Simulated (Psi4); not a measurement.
# C3H8O2 (SMILES COCCO): M06-L/cc-pVDZ

What is the energy change on altering one bond length of C3H8O2 at M06-L/cc-pVDZ? 

The calculation is run with Psi4 1.11.

1 further run of the same task is left out (it didn't finish). Runs told in other sessions of the task aren't counted.

## 1. The molecule

C3H8O2 has 13 atoms, charge 0, and is taken as a singlet. SMILES: `COCCO`. Geometry: relaxed at PBE0-D4/def2-TZVP. This is one conformer, not always the lowest.

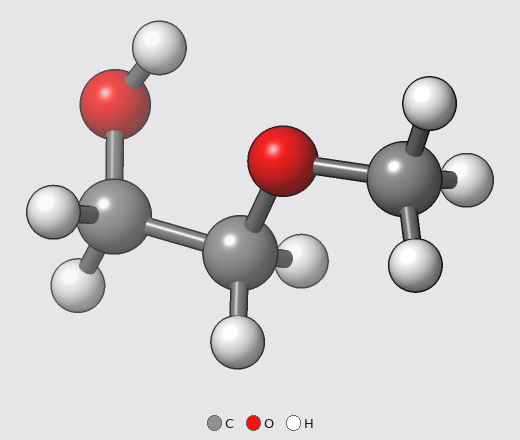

Viewed from a chosen angle; carbon grey, oxygen red, hydrogen white.

## 2. A single-point energy at M06-L/cc-pVDZ

File c3h8o2_ase.py:

```python
import numpy as np
from ase.calculators.psi4 import Psi4
from ase import Atoms

atoms = Atoms(['C', 'O', 'C', 'C', 'O', 'H', 'H', 'H', 'H', 'H', 'H', 'H', 'H'], positions=[
    [1.859870, 0.301110, 0.541420],
    [0.471410, 0.165640, 0.667320],
    [-0.129670, -0.401870, -0.471200],
    [-1.621250, -0.366770, -0.257380],
    [-2.094040, 0.949470, -0.106230],
    [2.347060, -0.673870, 0.403880],
    [2.232680, 0.755230, 1.459700],
    [2.125030, 0.943970, -0.309000],
    [0.135050, 0.179330, -1.367270],
    [0.213720, -1.437560, -0.617840],
    [-2.126230, -0.795040, -1.126450],
    [-1.873050, -0.981630, 0.618320],
    [-1.540560, 1.362010, 0.564740],
])
calc = Psi4(atoms=atoms, method='m06-l', basis='cc-pVDZ', memory='2200MB', num_threads=1, charge=0, multiplicity=1, label='calc')
calc.psi4.set_options({'puream': True, 'e_convergence': 1e-09, 'd_convergence': 1e-08, 'scf_type': 'pk', 'dft_radial_points': 99, 'dft_spherical_points': 590})
atoms.calc = calc

print(f'energy: {atoms.get_potential_energy():.6f} eV')
```

Command:

```
$ python c3h8o2_ase.py
```

calc.dat:

```text
[...]
  Running in c1 symmetry.
[...]
  Nuclear repulsion =  194.033871838008366
[...]
  Multiplicity = 1
[...]
  Nalpha       = 21
  Nbeta        = 21
[...]
    Number of basis functions: 110
[...]
   @RKS iter   1:  -269.18633297719487   -3.05459e-01   7.48453e-03 ADIIS/DIIS
[...]
   @RKS iter  13:  -269.52949344314629   -7.38964e-13   4.28442e-09 DIIS
[...]
    Orbital Energies [Eh]
    ---------------------
    Doubly Occupied:
       1A    -18.981632     2A    -18.958999     3A    -10.102992
       4A    -10.101339     5A    -10.096205     6A     -1.022161
       7A     -0.984344     8A     -0.719020     9A     -0.639555
      10A     -0.570523    11A     -0.472733    12A     -0.455963
      13A     -0.444490    14A     -0.411970    15A     -0.375615
      16A     -0.372923    17A     -0.343100    18A     -0.294342
      19A     -0.286879    20A     -0.226392    21A     -0.222975
[...]
  @RKS Final Energy:  -269.52949344314629
   => Energetics <=
    Nuclear Repulsion Energy =            194.0338718380083662
    One-Electron Energy =                -751.1643330091787902
    Two-Electron Energy =                 324.1274125218850486
    DFT Exchange-Correlation Energy =     -36.5264447938609607
    Empirical Dispersion Energy =           0.0000000000000000
    VV10 Nonlocal Energy =                  0.0000000000000000
    Total Energy =                       -269.5294934431462934
[...]
 Multipole Moments:
 ------------------------------------------------------------------------------------
     Multipole            Electronic (a.u.)      Nuclear  (a.u.)        Total (a.u.)
 ------------------------------------------------------------------------------------
 L = 1.  Multiply by 2.5417464519 to convert [e a0] to [Debye]
 Dipole X            :         -2.9371425            3.6941913            0.7570488
 Dipole Y            :          1.4361467           -1.7444300           -0.3082833
 Dipole Z            :          0.9449404           -0.9750171           -0.0300767
 Magnitude           :                                                    0.8179646
[...]
```

The script printed:

```text
energy: -7334.271091 eV
```

Wall time 2.2 min (1 thread of Intel Xeon Platinum 8259CL at 2.50GHz (Skylake/Cascade Lake), shared host); peak memory 1 GiB.

## 3. The distorted shape: energy and forces at M06-L/cc-pVDZ

File input.dat:

```
memory 2.2 GB

molecule system {
  0 1
  C      1.583131     0.094841     0.205937
  O      0.194671    -0.040629     0.331837
  C     -0.406409    -0.608139    -0.806683
  C     -1.897989    -0.573039    -0.592863
  O     -2.370779     0.743201    -0.441713
  H      2.070321    -0.880139     0.068397
  H      1.955941     0.548961     1.124217
  H      1.848291     0.737701    -0.644483
  H     -0.141689    -0.026939    -1.702753
  H     -0.063019    -1.643829    -0.953323
  H     -2.402969    -1.001309    -1.461933
  H     -2.149789    -1.187899     0.282837
  H     -1.540560     1.362010     0.564740
  symmetry c1
}

set {
  basis cc-pVDZ
  puream true
  e_convergence 1e-09
  d_convergence 1e-08
  scf_type pk
  dft_radial_points 99
  dft_spherical_points 590
}

E, wfn = gradient('m06-l', return_wfn=True)
```

Command:

```
$ psi4 -n 1 input.dat output.dat
```

output.dat:

```text
[...]
  Running in c1 symmetry.
[...]
  Nuclear repulsion =  192.298314580776633
[...]
  Multiplicity = 1
[...]
  Nalpha       = 21
  Nbeta        = 21
[...]
    Number of basis functions: 110
[...]
   @RKS iter   1:  -269.05001487893776   -3.50263e-01   7.79244e-03 DIIS/ADIIS
[...]
   @RKS iter  13:  -269.44872913879260   -5.91172e-12   4.61151e-09 DIIS
[...]
  @RKS Final Energy:  -269.44872913879260
   => Energetics <=
    Nuclear Repulsion Energy =            192.2983145807766334
    One-Electron Energy =                -747.8834747087200867
    Two-Electron Energy =                 322.5084260672441587
    DFT Exchange-Correlation Energy =     -36.3719950780932706
    Empirical Dispersion Energy =           0.0000000000000000
    VV10 Nonlocal Energy =                  0.0000000000000000
    Total Energy =                       -269.4487291387926007
[...]
 Multipole Moments:
 ------------------------------------------------------------------------------------
     Multipole            Electronic (a.u.)      Nuclear  (a.u.)        Total (a.u.)
 ------------------------------------------------------------------------------------
 L = 1.  Multiply by 2.5417464519 to convert [e a0] to [Debye]
 Dipole X            :         -3.0536028            3.9260869            0.8724841
 Dipole Y            :          1.2396787           -1.5715853           -0.3319066
 Dipole Z            :          0.6951777           -0.6938966            0.0012812
 Magnitude           :                                                    0.9334838
[...]
  -Total Gradient:
     Atom            X                  Y                   Z
    ------   -----------------  -----------------  -----------------
       1        0.003438751221     0.000027468108     0.000923670483
       2        0.003616977118    -0.001814448054    -0.007406398769
       3        0.002393312148     0.001525234471     0.000746154299
       4       -0.007995310099    -0.015193075009    -0.013035930714
       5       -0.049394682258    -0.044956176224    -0.063469089048
       6       -0.002838926330     0.003643423701     0.000705043790
       7       -0.001713383862    -0.001656854086    -0.003385735266
       8       -0.002385139393    -0.002506393803     0.003637143221
       9       -0.001529254462    -0.002220891690     0.004466133875
      10       -0.002977856584     0.004378130014     0.000924275033
      11        0.004076236378    -0.000098093524     0.005236522832
      12        0.000991817810     0.005949146494    -0.003366306783
[...]
```

Wall time 2.7 min (1 thread of Intel Xeon Platinum 8259CL at 2.50GHz (Skylake/Cascade Lake), shared host); peak memory 1 GiB.

## 4. What came out

Level: M06-L/cc-pVDZ.

| quantity | value |
| --- | --- |
| first shape: total energy | -269.52949 Eh |
| first shape: dipole moment | 2.08 D |
| first shape: HOMO energy | -6.07 eV |
| first shape: LUMO energy | 1.80 eV |
| first shape: HOMO–LUMO gap | 7.87 eV |
| distorted shape: total energy | -269.44873 Eh |
| distorted shape: dipole moment | 2.37 D |
| distorted shape: HOMO energy | -5.65 eV |
| distorted shape: LUMO energy | -1.54 eV |
| distorted shape: HOMO–LUMO gap | 4.10 eV |
| distorted shape: largest force on an atom | 5.452 eV/Å |
| energy change with the O5–H13 bond stretched from 0.963 to 1.444 Å | 2.198 eV |

In words: With the O5–H13 bond stretched from 0.963 to 1.444 Å the energy rises by 2.20 eV (212 kJ/mol). The first shape isn't relaxed at this level, so the change isn't measured from a minimum.
